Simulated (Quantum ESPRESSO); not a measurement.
# ZrN(001), stepped through the number of layers, part 3 of 8

What law, if any, do the results for ZrN(001) follow against the number of layers?

Quantum ESPRESSO 7.5; plane-wave DFT, PBE, GBRV ultrasoft pseudopotentials.

So far. Step 2 (Relaxing cell and ions of the reference):  The last row is no step: it is a fresh SCF in the final cell with a new plane-wave basis, +0 meV from the row before.

## 4. Relaxation with pw.x, 3 layers

What the set-up leaves free in this member is relaxed.

System of this step: ZrN(001), 3 layers. The cell holds 6 atoms: 3 Zr and 3 N. Its edges and angles: a = 3.247 Å, b = 3.247 Å, c = 20.589 Å, α = 90.0°, β = 90.0°, γ = 90.0°. It derives from ZrN. Vacuum lies along c.

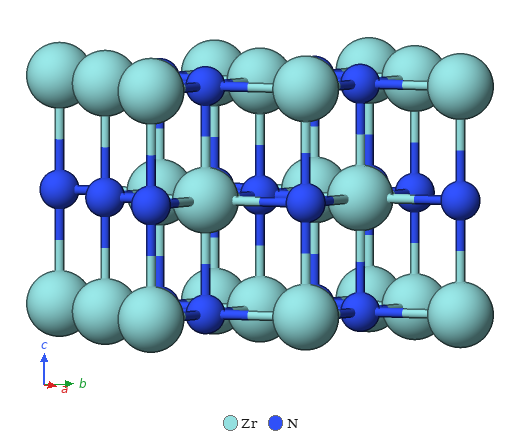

The cell of this step (zirconium light teal, nitrogen blue). 2×2×1 cells are drawn. Some periodic images of atoms are drawn too.

m0.relax.in reads:

```
&control
  prefix = 'm0.relax'
  outdir = './out'
  pseudo_dir = './pseudo'
  nstep = 40
  forc_conv_thr = 0.001
  calculation = 'relax'
/
&system
  ibrav = 0
  nat = 6
  ntyp = 2
  ecutwfc = 40
  ecutrho = 200
  occupations = 'smearing'
  smearing = 'mv'
  degauss = 0.02
/
&electrons
  conv_thr = 1e-08
  mixing_beta = 0.4
  electron_maxstep = 120
  mixing_mode = 'local-TF'
/
&ions
/
ATOMIC_SPECIES
  Zr  91.2240  zr_pbe_v1.uspp.F.UPF
  N   14.0070  n_pbe_v1.2.uspp.F.UPF
CELL_PARAMETERS angstrom
  3.24679506600000 0.00000000000000 0.00000000000000
  0.00000000000000 3.24679506600000 0.00000000000000
  0.00000000000000 0.00000000000000 20.58864194817392
ATOMIC_POSITIONS crystal
  Zr  0.000000000000 0.000000000000 0.388349514563
  N   0.500000000000 0.500000000000 0.388349514563
  Zr  0.500000000000 0.500000000000 0.500000000000
  N   0.000000000000 0.000000000000 0.500000000000
  Zr  0.000000000000 0.000000000000 0.611650485437
  N   0.500000000000 0.500000000000 0.611650485437
K_POINTS automatic
  10 10 1 0 0 0
```

Run with:

```bash
$ OMP_NUM_THREADS=1 mpirun -n 4 pw.x -nk 4 -in m0.relax.in > m0.relax.out
```

The log of the run:

```text
[banner, memory and clock lines left out]
Program PWSCF v.7.5 starts

          URL

     Message from routine setup:
     using ibrav=0 with symmetry is DISCOURAGED, use correct ibrav instead

     G-vector sticks info

     bravais-lattice index     =            0
     lattice parameter (alat)  =       6.1356  a.u.
     unit-cell volume          =    1464.6507 (a.u.)^3
     number of atoms/cell      =            6
     number of atomic types    =            2
     number of electrons       =        51.00
     number of Kohn-Sham states=           31
     kinetic-energy cutoff     =      40.0000  Ry
     charge density cutoff     =     200.0000  Ry
     scf convergence threshold =      1.0E-08
     mixing beta               =       0.4000
     number of iterations used =            8  local-TF  mixing
     energy convergence thresh.=      1.0E-04
     force convergence thresh. =      1.0E-03
     Exchange-correlation= SLA  PW   PBE  PBE
                           (   1   4   3   4   0   0   0)
     nstep                     =           40

     celldm(1)=   6.135553  celldm(2)=   0.000000  celldm(3)=   0.000000
     celldm(4)=   0.000000  celldm(5)=   0.000000  celldm(6)=   0.000000

     crystal axes: (cart. coord. in units of alat)
               a(1) = (   1.000000   0.000000   0.000000 )
               a(2) = (   0.000000   1.000000   0.000000 )
               a(3) = (   0.000000   0.000000   6.341220 )

     reciprocal axes: (cart. coord. in units 2 pi/alat)
               b(1) = (  1.000000  0.000000  0.000000 )
               b(2) = (  0.000000  1.000000  0.000000 )
               b(3) = (  0.000000  0.000000  0.157698 )

     PseudoPot. # 1 for Zr read from file:
     ./pseudo/zr_pbe_v1.uspp.F.UPF
     Pseudo is Ultrasoft + core correction, Zval = 12.0
     Generated by new atomic code, or converted to UPF format
     Using radial grid of  887 points,  6 beta functions with:
                l(1) =   0
                l(2) =   0
                l(3) =   1
                l(4) =   1
                l(5) =   2
                l(6) =   2
     Q(r) pseudized with  6 coefficients,  rinner =    1.200   1.200   1.200
                                                       1.200   1.200

     PseudoPot. # 2 for N  read from file:
     ./pseudo/n_pbe_v1.2.uspp.F.UPF
     Pseudo is Ultrasoft + core correction, Zval =  5.0
     Generated by new atomic code, or converted to UPF format
     Using radial grid of  729 points,  4 beta functions with:
                l(1) =   0
                l(2) =   0
                l(3) =   1
                l(4) =   1
     Q(r) pseudized with  8 coefficients,  rinner =    0.900   0.900   0.900

     atomic species   valence    mass     pseudopotential
     Zr               12.00    91.22400     Zr( 1.00)
     N                 5.00    14.00700     N ( 1.00)

     16 Sym. Ops., with inversion, found

   Cartesian axes

     site n.     atom                  positions (alat units)
         1        Zr     tau(   1) = (   0.0000000   0.0000000   2.4626097  )
         2        N      tau(   2) = (   0.5000000   0.5000000   2.4626097  )
         3        Zr     tau(   3) = (   0.5000000   0.5000000   3.1706100  )
         4        N      tau(   4) = (   0.0000000   0.0000000   3.1706100  )
         5        Zr     tau(   5) = (   0.0000000   0.0000000   3.8786103  )
         6        N      tau(   6) = (   0.5000000   0.5000000   3.8786103  )

     number of k points=    21  Marzari-Vanderbilt smearing, width (Ry)=  0.0200
                       cart. coord. in units 2pi/alat
        k(    1) = (   0.0000000   0.0000000   0.0000000), wk =   0.0200000
        k(    2) = (   0.0000000   0.1000000   0.0000000), wk =   0.0800000
        k(    3) = (   0.0000000   0.2000000   0.0000000), wk =   0.0800000
        k(    4) = (   0.0000000   0.3000000   0.0000000), wk =   0.0800000
        k(    5) = (   0.0000000   0.4000000   0.0000000), wk =   0.0800000
        k(    6) = (   0.0000000  -0.5000000   0.0000000), wk =   0.0400000
        k(    7) = (   0.1000000   0.1000000   0.0000000), wk =   0.0800000
        k(    8) = (   0.1000000   0.2000000   0.0000000), wk =   0.1600000
        k(    9) = (   0.1000000   0.3000000   0.0000000), wk =   0.1600000
        k(   10) = (   0.1000000   0.4000000   0.0000000), wk =   0.1600000
        k(   11) = (   0.1000000  -0.5000000   0.0000000), wk =   0.0800000
        k(   12) = (   0.2000000   0.2000000   0.0000000), wk =   0.0800000
        k(   13) = (   0.2000000   0.3000000   0.0000000), wk =   0.1600000
        k(   14) = (   0.2000000   0.4000000   0.0000000), wk =   0.1600000
        k(   15) = (   0.2000000  -0.5000000   0.0000000), wk =   0.0800000
        k(   16) = (   0.3000000   0.3000000   0.0000000), wk =   0.0800000
        k(   17) = (   0.3000000   0.4000000   0.0000000), wk =   0.1600000
        k(   18) = (   0.3000000  -0.5000000   0.0000000), wk =   0.0800000
        k(   19) = (   0.4000000   0.4000000   0.0000000), wk =   0.0800000
        k(   20) = (   0.4000000  -0.5000000   0.0000000), wk =   0.0800000
        k(   21) = (  -0.5000000  -0.5000000   0.0000000), wk =   0.0200000

     Dense  grid:    69951 G-vectors     FFT dimensions: (  27,  27, 180)

     Smooth grid:    50197 G-vectors     FFT dimensions: (  25,  25, 160)

     Initial potential from superposition of free atoms

     starting charge      50.9935, renormalised to      51.0000

     negative rho (up, down):  1.852E-01 0.000E+00
     Starting wfcs are   51 randomized atomic wfcs

     per-process dynamical memory:    69.9 Mb

     Self-consistent Calculation

     iteration #  1     ecut=    40.00 Ry     beta= 0.40
     Davidson diagonalization with overlap
     ethr =  1.00E-02,  avg # of iterations =  2.0

     negative rho (up, down):  1.841E-01 0.000E+00

     total energy              =    -358.54542842 Ry
     estimated scf accuracy    <       2.85675576 Ry

     iteration #  2     ecut=    40.00 Ry     beta= 0.40
     Davidson diagonalization with overlap
     ethr =  5.60E-03,  avg # of iterations =  1.5

     negative rho (up, down):  1.858E-01 0.000E+00

     total energy              =    -358.39698230 Ry
     estimated scf accuracy    <       1.04665361 Ry

     iteration #  3     ecut=    40.00 Ry     beta= 0.40
     Davidson diagonalization with overlap
     ethr =  2.05E-03,  avg # of iterations =  2.4

     negative rho (up, down):  1.914E-01 0.000E+00

     total energy              =    -358.51414826 Ry
     estimated scf accuracy    <       0.29430223 Ry

     iteration #  4     ecut=    40.00 Ry     beta= 0.40
[...]
estimated scf accuracy    <       0.00000134 Ry

     iteration #  3     ecut=    40.00 Ry     beta= 0.40
     Davidson diagonalization with overlap
     ethr =  2.62E-09,  avg # of iterations =  2.9

     negative rho (up, down):  1.919E-01 0.000E+00

     total energy              =    -358.52231476 Ry
     estimated scf accuracy    <       0.00000008 Ry

     iteration #  4     ecut=    40.00 Ry     beta= 0.40
     Davidson diagonalization with overlap
     ethr =  1.48E-10,  avg # of iterations =  3.0

     negative rho (up, down):  1.919E-01 0.000E+00

     total energy              =    -358.52231474 Ry
     estimated scf accuracy    <       0.00000002 Ry

     iteration #  5     ecut=    40.00 Ry     beta= 0.40
     Davidson diagonalization with overlap
     ethr =  4.28E-11,  avg # of iterations =  2.8

     negative rho (up, down):  1.919E-01 0.000E+00

     total energy              =    -358.52231475 Ry
     estimated scf accuracy    <          8.6E-09 Ry

     iteration #  6     ecut=    40.00 Ry     beta= 0.40
     Davidson diagonalization with overlap
     ethr =  1.68E-11,  avg # of iterations =  3.3

     negative rho (up, down):  1.919E-01 0.000E+00

     total energy              =    -358.52231476 Ry
     estimated scf accuracy    <          4.6E-09 Ry

     iteration #  7     ecut=    40.00 Ry     beta= 0.40
     Davidson diagonalization with overlap
     ethr =  8.93E-12,  avg # of iterations =  3.7

     negative rho (up, down):  1.919E-01 0.000E+00

     total energy              =    -358.52231476 Ry
     estimated scf accuracy    <          8.4E-09 Ry

     iteration #  8     ecut=    40.00 Ry     beta= 0.40
     Davidson diagonalization with overlap
     ethr =  8.93E-12,  avg # of iterations =  2.3

     negative rho (up, down):  1.919E-01 0.000E+00

     total energy              =    -358.52231476 Ry
     estimated scf accuracy    <          3.4E-09 Ry

     iteration #  9     ecut=    40.00 Ry     beta= 0.40
     Davidson diagonalization with overlap
     ethr =  6.68E-12,  avg # of iterations =  3.6

     negative rho (up, down):  1.919E-01 0.000E+00

     total energy              =    -358.52231477 Ry
     estimated scf accuracy    <          1.1E-09 Ry

     iteration # 10     ecut=    40.00 Ry     beta= 0.40
     Davidson diagonalization with overlap
     ethr =  2.11E-12,  avg # of iterations =  2.6

     negative rho (up, down):  1.919E-01 0.000E+00

     total energy              =    -358.52231477 Ry
     estimated scf accuracy    <          3.7E-10 Ry

     iteration # 11     ecut=    40.00 Ry     beta= 0.40
     Davidson diagonalization with overlap
     ethr =  7.33E-13,  avg # of iterations =  3.2

     negative rho (up, down):  1.919E-01 0.000E+00

     End of self-consistent calculation

          k = 0.0000 0.0000 0.0000 (  6263 PWs)   bands (ev):

   -45.3187 -45.2966 -44.9352 -23.7798 -23.6536 -23.1913 -23.1913 -23.0832
   -23.0832 -22.8836 -22.8155 -22.8155 -11.7342 -10.6442 -10.3899  -1.1161
    -0.0824   0.6097   0.6097   0.8198   1.1093   1.9510   1.9510   2.1527
     2.1527   2.4405   3.7758   4.5107   4.5107   4.6257   5.6303

          k = 0.0000 0.1000 0.0000 (  6251 PWs)   bands (ev):

   -45.3125 -45.2923 -44.9325 -23.7656 -23.6826 -23.2302 -23.1842 -23.1767
   -23.0760 -22.8664 -22.8444 -22.8150 -11.6172 -10.5314 -10.2782  -1.1689
    -0.3571   0.1841   0.2980   0.7575   1.1626   1.2088   1.5823   1.7761
     2.2037   3.1193   4.2005   4.4815   4.6018   4.7042   5.7806

          k = 0.0000 0.2000 0.0000 (  6246 PWs)   bands (ev):

   -45.2962 -45.2811 -44.9258 -23.7705 -23.7319 -23.3747 -23.3364 -23.1369
   -23.0570 -22.9752 -22.8152 -22.8093 -11.3065 -10.2284  -9.9782  -1.3445
    -1.2540  -0.3706  -0.0594   0.1622   0.3640   0.6875   0.8340   1.0219
     3.1190   4.0261   4.5934   4.8701   4.9373   5.1019   6.1523

          k = 0.0000 0.3000 0.0000 (  6264 PWs)   bands (ev):

   -45.2758 -45.2672 -44.9176 -23.8961 -23.7261 -23.5304 -23.4877 -23.0826
   -23.0581 -23.0333 -22.8200 -22.8038 -10.9081  -9.8327  -9.5863  -2.1851
    -1.6975  -1.0248  -0.7430  -0.5883  -0.0355   0.1316   0.3165   0.4928
     4.4393   4.5758   5.2978   5.3195   5.5158   6.2798   6.6333

          k = 0.0000 0.4000 0.0000 (  6250 PWs)   bands (ev):

   -45.2590 -45.2559 -44.9112 -24.0048 -23.8103 -23.6243 -23.5489 -23.0932
   -23.0318 -23.0141 -22.8306 -22.8135 -10.5671  -9.4880  -9.2441  -2.8652
    -2.1480  -1.4707  -1.4266  -0.9580  -0.3380  -0.1651  -0.1558   0.3344
     5.0432   5.7059   5.8459   5.9940   6.5880   6.9205   7.3185

          k = 0.0000-0.5000 0.0000 (  6232 PWs)   bands (ev):

   -45.2525 -45.2515 -44.9088 -24.0470 -23.8571 -23.6784 -23.5380 -23.1015
   -23.0094 -23.0067 -22.8377 -22.8197 -10.4306  -9.3486  -9.1051  -3.1169
    -2.3536  -1.6855  -1.6268  -1.0587  -0.5012  -0.3203  -0.2115   0.2730
     5.4060   5.9604   6.2745   6.2985   6.7985   7.1836   7.2348

          k = 0.1000 0.1000 0.0000 (  6237 PWs)   bands (ev):

   -45.3065 -45.2880 -44.9298 -23.7514 -23.7016 -23.2442 -23.2128 -23.1974
   -23.1262 -22.8763 -22.8517 -22.8191 -11.5158 -10.4332 -10.1805  -1.2109
    -0.6610  -0.0316   0.1370   0.6881   0.9238   1.0268   1.1848   1.2918
     2.7230   3.6319   4.1818   4.6045   4.7892   4.9574   5.9382

          k = 0.1000 0.2000 0.0000 (  6226 PWs)   bands (ev):

   -45.2907 -45.2769 -44.9226 -23.7681 -23.7171 -23.3702 -23.3418 -23.1898
   -23.1249 -22.9669 -22.8594 -22.7968 -11.2502 -10.1728  -9.9218  -1.4592
    -1.3617  -0.4327  -0.0170  -0.0140   0.1435   0.6727   0.7870   0.9994
     3.5661   3.8246   4.6444   5.0346   5.4034   5.4245   6.3366

          k = 0.1000 0.3000 0.0000 (  6276 PWs)   bands (ev):

   -45.2709 -45.2630 -44.9139 -23.8772 -23.7066 -23.5221 -23.4880 -23.1704
   -23.0968 -23.0262 -22.8650 -22.8008 -10.9194  -9.8424  -9.5939  -2.2166
    -1.6700  -0.9735  -0.6847  -0.6225  -0.0695   0.2302   0.4957   0.5471
     3.8961   4.7254   5.4027   5.7257   5.9354   6.4746   6.4994

          k = 0.1000 0.4000 0.0000 (  6274 PWs)   bands (ev):

   -45.2547 -45.2518 -44.9070 -23.9786 -23.7853 -23.6200 -23.5432 -23.1573
   -23.0696 -23.0269 -22.8767 -22.8185 -10.6469  -9.5650  -9.3185  -2.7260
    -2.0241  -1.4054  -1.2096  -0.8918  -0.2161  -0.2159   0.1175   0.4053
     4.2515   5.6936   5.8461   6.1491   6.5602   6.7722   6.9909

          k = 0.1000-0.5000 0.0000 (  6248 PWs)   bands (ev):

   -45.2484 -45.2475 -44.9044 -24.0189 -23.8309 -23.6724 -23.5329 -23.1529
   -23.0579 -23.0174 -22.8844 -22.8285 -10.5410  -9.4560  -9.2101  -2.9050
    -2.1745  -1.5647  -1.3976  -0.9598  -0.3912  -0.3162   0.0132   0.3482
     4.6173   5.3456   5.8965   6.8138   6.9338   7.1740   7.5516

          k = 0.2000 0.2000 0.0000 (  6245 PWs)   bands (ev):

   -45.2762 -45.2658 -44.9143 -23.7779 -23.6804 -23.3913 -23.3813 -23.2850
   -23.2376 -22.9704 -22.9452 -22.7917 -11.1123 -10.0347  -9.7821  -1.8848
    -1.4383  -0.4884  -0.3967  -0.3743   0.0267   0.6788   0.6928   0.9774
     3.2828   4.4522   5.3030   5.4991   5.9582   6.0263   6.4553

          k = 0.2000 0.3000 0.0000 (  6259 PWs)   bands (ev):

   -45.2582 -45.2522 -44.9041 -23.8318 -23.6559 -23.5004 -23.4990 -23.3140
   -23.2426 -23.0244 -22.9667 -22.8102 -10.9611  -9.8791  -9.6258  -2.2094
    -1.5801  -0.8222  -0.6355  -0.6222   0.0400   0.4348   0.6734   0.7698
     3.0534   5.3486   5.6667   5.6767   6.1290   6.4458   6.6284

          k = 0.2000 0.4000 0.0000 (  6252 PWs)   bands (ev):

   -45.2434 -45.2411 -44.8959 -23.9074 -23.7164 -23.6165 -23.5281 -23.2963
   -23.2079 -23.0438 -22.9856 -22.8398 -10.8546  -9.7660  -9.5132  -2.3270
    -1.6926  -1.1071  -0.7801  -0.6801  -0.0322   0.0934   0.5199   0.5922
     3.2418   4.8028   5.5335   6.3247   6.7422   7.0201   7.2140

          k = 0.2000-0.5000 0.0000 (  6252 PWs)   bands (ev):

   -45.2377 -45.2368 -44.8928 -23.9416 -23.7583 -23.6637 -23.5196 -23.2817
   -23.1899 -23.0455 -22.9966 -22.8553 -10.8177  -9.7260  -9.4736  -2.3291
    -1.7267  -1.2522  -0.7851  -0.6440  -0.1352  -0.1005   0.4370   0.5466
     3.5515   4.2731   5.5771   6.5588   6.7103   7
[key lines of the parts left out:]
the Fermi energy is     4.4556 ev
convergence has been achieved in  11 iterations
```

The job ended after 3.9 min (4 MPI ranks of Arm Neoverse V1, shared host; peak memory 0.6 GiB).

The steps of the relaxation:

```csv
step,energy less that of the first step (eV),largest force (eV/Å)
1,0.0000,1.4594
2,-0.1080,1.2871
3,-0.2079,1.0190
4,-0.3028,0.4008
5,-0.3128,0.2424
6,-0.3157,0.0420
7,-0.3158,0.0263
8,-0.3158,0.0189
```

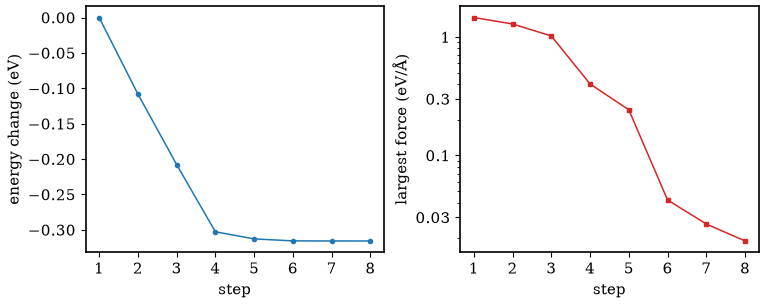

Energy and largest force along the relaxation.

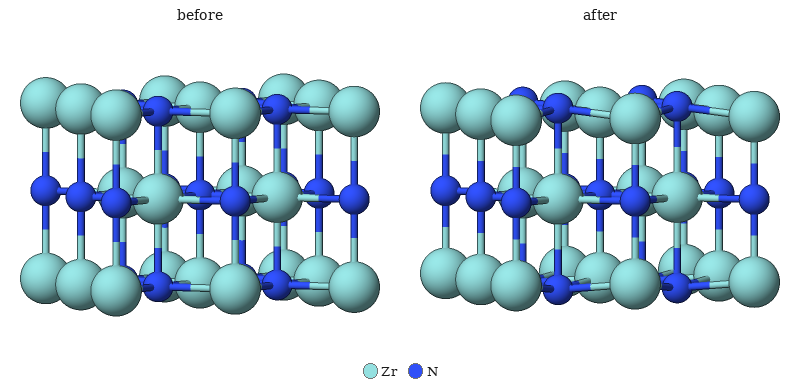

The structure before and after the relaxation, drawn at the same scale.

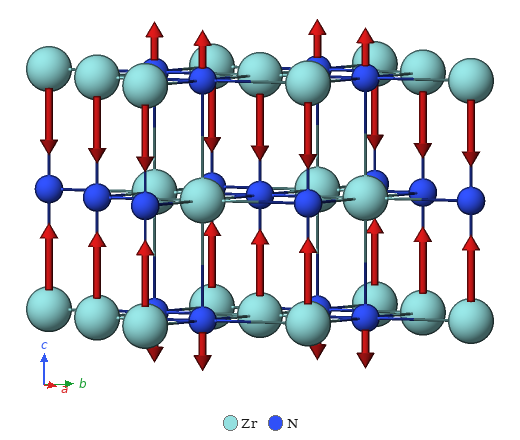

Displacements in the relaxation, exaggerated; the longest in the cell stands for 0.13 Å. 2×2×1 cells are drawn. Some periodic images of atoms are drawn too.

The atoms that moved most (Å):

```csv
atom,dx,dy,dz,length
Zr1,0.000,0.000,0.135,0.135
Zr5,0.000,0.000,-0.135,0.135
N6,0.000,0.000,0.078,0.078
N2,0.000,0.000,-0.078,0.078
```

Final coordinates:

```cif
data_structure
_symmetry_space_group_name_H-M 'P 1'
_symmetry_Int_Tables_number 1
_cell_length_a 3.2468
_cell_length_b 3.2468
_cell_length_c 20.5886
_cell_angle_alpha 90.000
_cell_angle_beta 90.000
_cell_angle_gamma 90.000
_cell_volume 217.04
loop_
_atom_site_label
_atom_site_type_symbol
_atom_site_fract_x
_atom_site_fract_y
_atom_site_fract_z
_atom_site_occupancy
Zr1 Zr 0.00000 0.00000 0.39490 1
N2 N 0.50000 0.50000 0.38458 1
Zr3 Zr 0.50000 0.50000 0.50000 1
N4 N 0.00000 0.00000 0.50000 1
Zr5 Zr 0.00000 0.00000 0.60510 1
N6 N 0.50000 0.50000 0.61542 1
```

The relaxation lowers the energy by 53 meV an atom.

Numbers from this step:

* free energy: -4877.9446 eV
* Fermi energy: 4.453 eV

(Continued in part 4 of 8.)

[Logs are printed without paths, hosts, clocks, repeated set-up lines and the standing remarks that a program may print on its own settings, such as how far it seeks lower states.]

[Hosts, paths, dates, database ids (printed as entryN), source tags and the programs' standing remarks are cut or masked in the printed files.]

[Maps of the electrostatic potential energy from the unnamed code leave out the sawtooth potential of an applied field or a dipole correction, so their vacuum need not be flat; planar profiles and work functions include it.]
